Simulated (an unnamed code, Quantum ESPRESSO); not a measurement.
# Band offsets of the GaAs/ZnSe(110) superlattice, 5 + 5 layers, a = 5.63 Å, part 3 of 7

How do the band edges meet in the GaAs/ZnSe(110) superlattice, 5 + 5 layers, a = 5.63 Å?

Quantum ESPRESSO 7.5; plane-wave DFT, LDA, GBRV ultrasoft pseudopotentials; cross-check by the unnamed code with PAW datasets.

So far. Step 3 (SCF with pw.x of bulk GaAs): The run needed 9 iterations to bring the estimated error under 1e-07 Ry.

## 7. Self-consistent run of bulk ZnSe

System of this step: ZnSe, zinc blende at a = 5.63 Å. Symmetry: F-43m, No. 216, cubic system. The conventional cell has a = 5.630 Å, b = 5.630 Å, c = 5.630 Å, α = 90.00°, β = 90.00°, γ = 90.00°. Nearest to Zn lie 4 Se at 2.44 Å. Se has 4 Zn at 2.44 Å nearest. Farther neighbours and most contacts between anions are not listed.

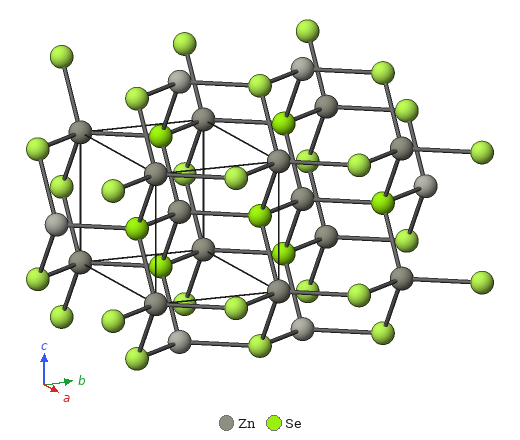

The cell of this step (zinc grey, selenium green). 1×2×1 cells are drawn. Some periodic images of atoms are drawn too.

b.in

```
&control
  prefix = 'b'
  outdir = './out'
  pseudo_dir = './pseudo'
  calculation = 'scf'
  tprnfor = .true.
/
&system
  ibrav = 0
  nat = 4
  ntyp = 2
  ecutwfc = 40
  ecutrho = 200
  occupations = 'smearing'
  smearing = 'fd'
  degauss = 0.002
/
&electrons
  conv_thr = 1e-07
  mixing_beta = 0.5
  electron_maxstep = 120
/
ATOMIC_SPECIES
  Zn  65.3800  zn_lda_v1.uspp.F.UPF
  Se  78.9710  se_lda_v1.uspp.F.UPF
CELL_PARAMETERS angstrom
  5.63000000000000 0.00000000000000 0.00000000000000
  0.00000000000000 3.98101117808026 0.00000000000000
  0.00000000000000 0.00000000000000 3.98101117808026
ATOMIC_POSITIONS crystal
  Zn  0.000000000000 0.000000000000 0.000000000000
  Se  0.250000000000 0.500000000000 0.000000000000
  Zn  0.500000000000 0.500000000000 0.500000000000
  Se  0.750000000000 0.000000000000 0.500000000000
K_POINTS automatic
  6 8 8 0 0 0
```

Launch:

```bash
$ OMP_NUM_THREADS=1 mpirun -n 4 pw.x -nk 4 -in b.in > b.out
```

The program printed:

```text
[banner, memory and clock lines left out]
Program PWSCF v.7.5 starts

          URL

     Found identity + ( -0.5000 -0.5000 -0.5000) symmetry
     This is a supercell, fractional translations are disabled
     Message from routine setup:
     using ibrav=0 with symmetry is DISCOURAGED, use correct ibrav instead

     G-vector sticks info

     bravais-lattice index     =            0
     lattice parameter (alat)  =      10.6392  a.u.
     unit-cell volume          =     602.1321 (a.u.)^3
     number of atoms/cell      =            4
     number of atomic types    =            2
     number of electrons       =        52.00
     number of Kohn-Sham states=           31
     kinetic-energy cutoff     =      40.0000  Ry
     charge density cutoff     =     200.0000  Ry
     scf convergence threshold =      1.0E-07
     mixing beta               =       0.5000
     number of iterations used =            8  plain     mixing
     Exchange-correlation= SLA  PZ   NOGX NOGC
                           (   1   1   0   0   0   0   0)

     celldm(1)=  10.639158  celldm(2)=   0.000000  celldm(3)=   0.000000
     celldm(4)=   0.000000  celldm(5)=   0.000000  celldm(6)=   0.000000

     crystal axes: (cart. coord. in units of alat)
               a(1) = (   1.000000   0.000000   0.000000 )
               a(2) = (   0.000000   0.707107   0.000000 )
               a(3) = (   0.000000   0.000000   0.707107 )

     reciprocal axes: (cart. coord. in units 2 pi/alat)
               b(1) = (  1.000000  0.000000  0.000000 )
               b(2) = (  0.000000  1.414214  0.000000 )
               b(3) = (  0.000000  0.000000  1.414214 )

     PseudoPot. # 1 for Zn read from file:
     ./pseudo/zn_lda_v1.uspp.F.UPF
     Pseudo is Ultrasoft, Zval = 20.0
     Generated by new atomic code, or converted to UPF format
     Using radial grid of  943 points,  6 beta functions with:
                l(1) =   0
                l(2) =   0
                l(3) =   1
                l(4) =   1
                l(5) =   2
                l(6) =   2
     Q(r) pseudized with  8 coefficients,  rinner =    1.100   1.100   1.100
                                                       1.100   1.100

     PseudoPot. # 2 for Se read from file:
     ./pseudo/se_lda_v1.uspp.F.UPF
     Pseudo is Ultrasoft + core correction, Zval =  6.0
     Generated by new atomic code, or converted to UPF format
     Using radial grid of  877 points,  6 beta functions with:
                l(1) =   0
                l(2) =   0
                l(3) =   1
                l(4) =   1
                l(5) =   2
                l(6) =   2
     Q(r) pseudized with  8 coefficients,  rinner =    1.300   1.300   1.300
                                                       1.300   1.300

     atomic species   valence    mass     pseudopotential
     Zn               20.00    65.38000     Zn( 1.00)
     Se                6.00    78.97100     Se( 1.00)

      8 Sym. Ops. (no inversion) found

   Cartesian axes

     site n.     atom                  positions (alat units)
         1        Zn     tau(   1) = (   0.0000000   0.0000000   0.0000000  )
         2        Se     tau(   2) = (   0.2500000   0.3535534   0.0000000  )
         3        Zn     tau(   3) = (   0.5000000   0.3535534   0.3535534  )
         4        Se     tau(   4) = (   0.7500000   0.0000000   0.3535534  )

     number of k points=    60  Fermi-Dirac smearing, width (Ry)=  0.0020
                       cart. coord. in units 2pi/alat
        k(    1) = (   0.0000000   0.0000000   0.0000000), wk =   0.0052083
        k(    2) = (   0.0000000   0.0000000   0.1767767), wk =   0.0208333
        k(    3) = (   0.0000000   0.0000000   0.3535534), wk =   0.0208333
        k(    4) = (   0.0000000   0.0000000   0.5303301), wk =   0.0208333
        k(    5) = (   0.0000000   0.0000000  -0.7071068), wk =   0.0104167
        k(    6) = (   0.0000000   0.1767767   0.1767767), wk =   0.0208333
        k(    7) = (   0.0000000   0.1767767   0.3535534), wk =   0.0416667
        k(    8) = (   0.0000000   0.1767767   0.5303301), wk =   0.0416667
        k(    9) = (   0.0000000   0.1767767  -0.7071068), wk =   0.0208333
        k(   10) = (   0.0000000   0.3535534   0.3535534), wk =   0.0208333
        k(   11) = (   0.0000000   0.3535534   0.5303301), wk =   0.0416667
        k(   12) = (   0.0000000   0.3535534  -0.7071068), wk =   0.0208333
        k(   13) = (   0.0000000   0.5303301   0.5303301), wk =   0.0208333
        k(   14) = (   0.0000000   0.5303301  -0.7071068), wk =   0.0208333
        k(   15) = (   0.0000000  -0.7071068  -0.7071068), wk =   0.0052083
        k(   16) = (   0.1666667   0.0000000   0.0000000), wk =   0.0104167
        k(   17) = (   0.1666667   0.0000000   0.1767767), wk =   0.0416667
        k(   18) = (   0.1666667   0.0000000   0.3535534), wk =   0.0416667
        k(   19) = (   0.1666667   0.0000000   0.5303301), wk =   0.0416667
        k(   20) = (   0.1666667   0.0000000  -0.7071068), wk =   0.0208333
        k(   21) = (   0.1666667   0.1767767   0.1767767), wk =   0.0416667
        k(   22) = (   0.1666667   0.1767767   0.3535534), wk =   0.0833333
        k(   23) = (   0.1666667   0.1767767   0.5303301), wk =   0.0833333
        k(   24) = (   0.1666667   0.1767767  -0.7071068), wk =   0.0416667
        k(   25) = (   0.1666667   0.3535534   0.3535534), wk =   0.0416667
        k(   26) = (   0.1666667   0.3535534   0.5303301), wk =   0.0833333
        k(   27) = (   0.1666667   0.3535534  -0.7071068), wk =   0.0416667
        k(   28) = (   0.1666667   0.5303301   0.5303301), wk =   0.0416667
        k(   29) = (   0.1666667   0.5303301  -0.7071068), wk =   0.0416667
        k(   30) = (   0.1666667  -0.7071068  -0.7071068), wk =   0.0104167
        k(   31) = (   0.3333333   0.0000000   0.0000000), wk =   0.0104167
        k(   32) = (   0.3333333   0.0000000   0.1767767), wk =   0.0416667
        k(   33) = (   0.3333333   0.0000000   0.3535534), wk =   0.0416667
        k(   34) = (   0.3333333   0.0000000   0.5303301), wk =   0.0416667
        k(   35) = (   0.3333333   0.0000000  -0.7071068), wk =   0.0208333
        k(   36) = (   0.3333333   0.1767767   0.1767767), wk =   0.0416667
        k(   37) = (   0.3333333   0.1767767   0.3535534), wk =   0.0833333
        k(   38) = (   0.3333333   0.1767767   0.5303301), wk =   0.0833333
        k(   39) = (   0.3333333   0.1767767  -0.7071068), wk =   0.0416667
        k(   40) = (   0.3333333   0.3535534   0.3535534), wk =   0.0416667
        k(   41) = (   0.3333333   0.3535534   0.5303301), wk =   0.0833333
[...]
4.8117   4.9080  10.0831  10.3877  11.6161  12.3778  12.8422

          k = 0.3333 0.3536-0.7071 (  2558 PWs)   bands (ev):

  -118.2056-118.2056 -72.8373 -72.8373 -72.8372 -72.8372 -72.8372 -72.8372
    -6.1948  -6.1948  -0.3364  -0.3364  -0.2663  -0.2663  -0.1260  -0.1260
    -0.0251  -0.0251   0.1302   0.1302   1.3794   1.3794   3.7486   3.7486
     4.7202   4.7202  10.0444  10.0444  11.9884  11.9884  13.6574

          k = 0.3333 0.5303 0.5303 (  2569 PWs)   bands (ev):

  -118.2056-118.2056 -72.8373 -72.8373 -72.8373 -72.8372 -72.8372 -72.8372
    -6.1834  -6.0871  -0.3329  -0.3325  -0.2617  -0.2276  -0.1584  -0.1076
    -0.0350  -0.0263   0.0800   0.2243   1.4268   1.7444   3.0093   3.5829
     4.3349   4.5086   9.9405  10.8942  11.0570  12.2775  12.9322

          k = 0.3333 0.5303-0.7071 (  2564 PWs)   bands (ev):

  -118.2056-118.2056 -72.8373 -72.8373 -72.8373 -72.8373 -72.8372 -72.8372
    -6.0894  -6.0894  -0.3330  -0.3330  -0.2265  -0.2265  -0.1319  -0.1319
    -0.0298  -0.0298   0.1947   0.1947   1.4696   1.4696   3.3243   3.3243
     4.1676   4.1676  10.2592  10.2592  11.6016  11.6016  13.7801

          k = 0.3333-0.7071-0.7071 (  2560 PWs)   bands (ev):

  -118.2056-118.2056 -72.8373 -72.8373 -72.8373 -72.8373 -72.8372 -72.8372
    -6.0439  -6.0439  -0.3327  -0.3327  -0.2067  -0.2067  -0.1319  -0.1319
    -0.0329  -0.0329   0.2361   0.2361   1.4247   1.4247   3.5564   3.5564
     3.6194   3.6194  10.6012  10.6012  11.0276  11.0276  14.4800

          k =-0.5000 0.0000 0.0000 (  2598 PWs)   bands (ev):

  -118.2056-118.2056 -72.8373 -72.8373 -72.8372 -72.8372 -72.8372 -72.8372
    -6.6514  -6.6514  -0.4456  -0.4456  -0.3143  -0.3143  -0.3143  -0.3143
    -0.0755  -0.0755  -0.0219  -0.0219   3.3069   3.3069   4.9902   4.9902
     4.9902   4.9902  10.0761  10.0761  10.1915  10.1915  14.2753

          k =-0.5000 0.0000 0.1768 (  2584 PWs)   bands (ev):

  -118.2056-118.2056 -72.8373 -72.8373 -72.8372 -72.8372 -72.8372 -72.8372
    -6.6075  -6.6075  -0.4175  -0.4175  -0.3176  -0.3176  -0.3084  -0.3084
    -0.0666  -0.0666  -0.0232  -0.0232   2.9568   2.9568   4.9457   4.9457
     5.0446   5.0446  10.0461  10.0461  10.7890  10.7890  13.3295

          k =-0.5000 0.0000 0.3536 (  2584 PWs)   bands (ev):

  -118.2056-118.2056 -72.8373 -72.8373 -72.8372 -72.8372 -72.8372 -72.8372
    -6.4973  -6.4973  -0.3632  -0.3632  -0.3259  -0.3259  -0.2529  -0.2529
    -0.0452  -0.0452  -0.0258  -0.0258   2.1263   2.1263   5.0383   5.0383
     5.1819   5.1819   9.6071   9.6071  11.9286  11.9286  13.3511

          k =-0.5000 0.0000 0.5303 (  2566 PWs)   bands (ev):

  -118.2056-118.2056 -72.8374 -72.8374 -72.8372 -72.8372 -72.8372 -72.8372
    -6.3801  -6.3801  -0.3431  -0.3431  -0.3346  -0.3346  -0.0831  -0.0831
    -0.0278  -0.0278  -0.0128  -0.0128   1.2923   1.2923   5.2643   5.2643
     5.3291   5.3291   8.9796   8.9796  12.3857  12.3858  12.8141

          k =-0.5000 0.0000-0.7071 (  2520 PWs)   bands (ev):

  -118.2056-118.2056 -72.8374 -72.8374 -72.8372 -72.8372 -72.8372 -72.8372
    -6.3293  -6.3293  -0.3384  -0.3384  -0.3384  -0.3384  -0.0284  -0.0284
    -0.0284  -0.0284   0.1162   0.1162   0.8713   0.8713   5.3934   5.3934
     5.3934   5.3934   8.6795   8.6795  12.5896  12.5896  12.5896

          k =-0.5000 0.1768 0.1768 (  2582 PWs)   bands (ev):

  -118.2056-118.2056 -72.8373 -72.8373 -72.8372 -72.8372 -72.8372 -72.8372
    -6.5643  -6.5643  -0.3896  -0.3896  -0.3238  -0.3238  -0.2971  -0.2971
    -0.0633  -0.0633  -0.0215  -0.0215   2.7784   2.7784   4.4765   4.4765
     5.3285   5.3285  10.3653  10.3653  11.0256  11.0256  12.8885

          k =-0.5000 0.1768 0.3536 (  2586 PWs)   bands (ev):

  -118.2056-118.2056 -72.8373 -72.8373 -72.8372 -72.8372 -72.8372 -72.8372
    -6.4555  -6.4555  -0.3431  -0.3431  -0.3269  -0.3269  -0.2369  -0.2369
    -0.0552  -0.0552  -0.0145  -0.0145   2.1382   2.1382   4.3185   4.3185
     5.4371   5.4371  10.0372  10.0372  12.0541  12.0541  12.9514

          k =-0.5000 0.1768 0.5303 (  2570 PWs)   bands (ev):

  -118.2056-118.2056 -72.8373 -72.8373 -72.8372 -72.8372 -72.8372 -72.8372
    -6.3400  -6.3400  -0.3348  -0.3348  -0.3238  -0.3238  -0.0901  -0.0901
    -0.0436  -0.0436   0.0192   0.0192   1.3657   1.3657   4.5457   4.5457
     5.3705   5.3705   9.5472   9.5472  12.2219  12.2219  12.9751

          k =-0.5000 0.1768-0.7071 (  2556 PWs)   bands (ev):

  -118.2056-118.2056 -72.8374 -72.8374 -72.8372 -72.8372 -72.8372 -72.8372
    -6.2899  -6.2899  -0.3352  -0.3352  -0.3214  -0.3214  -0.0533  -0.0533
    -0.0306  -0.0306   0.1341   0.1341   0.9725   0.9725   4.7664   4.7664
     5.2329   5.2329   9.3542   9.3542  12.1349  12.1350  12.9685

          k =-0.5000 0.3536 0.3536 (  2608 PWs)   bands (ev):

  -118.2056-118.2056 -72.8373 -72.8373 -72.8372 -72.8372 -72.8372 -72.8372
    -6.3505  -6.3505  -0.3280  -0.3280  -0.3073  -0.3073  -0.1733  -0.1733
    -0.0605  -0.0605   0.0036   0.0036   2.0063   2.0063   3.6352   3.6352
     5.3481   5.3481  10.3378  10.3378  12.5524  12.5525  12.9955

          k =-0.5000 0.3536 0.5303 (  2568 PWs)   bands (ev):

  -118.2056-118.2056 -72.8373 -72.8373 -72.8372 -72.8372 -72.8372 -72.8372
    -6.2394  -6.2394  -0.3243  -0.3243  -0.2903  -0.2903  -0.0991  -0.0991
    -0.0453  -0.0453   0.0718   0.0718   1.5256   1.5256   3.6070   3.6070
     5.0158   5.0158  10.3554  10.3554  12.0602  12.0602  13.4290

          k =-0.5000 0.3536-0.7071 (  2544 PWs)   bands (ev):

  -118.2056-118.2056 -72.8373 -72.8373 -72.8372 -72.8372 -72.8372 -72.8372
    -6.1913  -6.1913  -0.3234  -0.3234  -0.2839  -0.2839  -0.0833  -0.0833
    -0.0405  -0.0405   0.1708   0.1708   1.2219   1.2219   3.7752   3.7752
     4.7656   4.7656  10.4363  10.4363  11.6899  11.6899  13.6446

          k =-0.5000 0.5303 0.5303 (  2560 PWs)   bands (ev):

  -118.2056-118.2056 -72.8373 -72.8373 -72.8373 -72.8373 -72.8372 -72.8372
    -6.1332  -6.1332  -0.3139  -0.3139  -0.2597  -0.2597  -0.0929  -0.0929
    -0.0525  -0.0525   0.1618   0.1618   1.5387   1.5387   3.1670   3.1670
     4.4591   4.4591  10.8480  10.8480  12.2086  12.2086  12.9233

          k =-0.5000 0.5303-0.7071 (  2552 PWs)   bands (ev):

  -118.2056-118.2056 -72.8373 -72.8373 -72.8373 -72.8373 -72.8372 -72.8372
    -6.0874  -6.0874  -0.3120  -0.3120  -0.2431  -0.2431  -0.0850  -0.0850
    -0.0634  -0.0634   0.2278   0.2278   1.4280   1.4280   3.2329   3.2329
     4.0970   4.0970  11.2192  11.2192  11.8066  11.8066  13.1622

          k =-0.5000-0.7071-0.7071 (  2512 PWs)   bands (ev):

  -118.2056-118.2056 -72.8373 -72.8373 -72.8373 -72.8373 -72.8373 -72.8373
    -6.0426  -6.0426  -0.3103  -0.3103  -0.2168  -0.2168  -0.0821  -0.0821
    -0.0798  -0.0798   0.2679   0.2679   1.4440   1.4440   3.4126   3.4126
     3.5008   3.5008  11.6463  11.6463  11.8312  11.8312  13.1465

     the Fermi energy is     6.8765 ev

!    total energy              =   -1009.05029349 Ry
     estimated scf accuracy    <          2.0E-10 Ry
     smearing contrib. (-TS)   =      -0.00000000 Ry
     internal energy E=F+TS    =   -1009.05029349 Ry

     The total energy is F=E-TS. E is the sum of the following terms:
     one-electron contribution =    -935.23909735 Ry
     hartree contribution      =     479.88205551 Ry
     xc contribution           =    -141.73123729 Ry
     ewald contribution        =    -411.96201437 Ry

     convergence has been achieved in   9 iterations

     Forces acting on atoms (cartesian axes, Ry/au):

     atom    1 type  1   force =     0.00000000    0.00000000    0.00000000
     atom    2 type  2   force =     0.00000000    0.00000000    0.00000000
     atom    3 type  1   force =     0.00000000    0.00000000    0.00000000
     atom    4 type  2   force =    -0.00000000    0.00000000    0.00000000

     Total force =     0.000000     Total SCF correction =     0.000001
     SCF correction compared to forces is large: reduce conv_thr to get better values

     XML data file, charge density, pseudopotentials, collected wavefunctions

```

Read from the output:

* free energy: -13728.8286 eV
* Fermi energy: 6.877 eV

[end of part 3 of 7]

[Logs are printed without paths, hosts, clocks, repeated set-up lines and the standing remarks that a program may print on its own settings, such as how far it seeks lower states.]

[Hosts, paths, dates, database ids (printed as entryN), source tags and the programs' standing remarks are cut or masked in the printed files.]

[Maps of the electrostatic potential energy from the unnamed code leave out the sawtooth potential of an applied field or a dipole correction, so their vacuum need not be flat; planar profiles and work functions include it.]
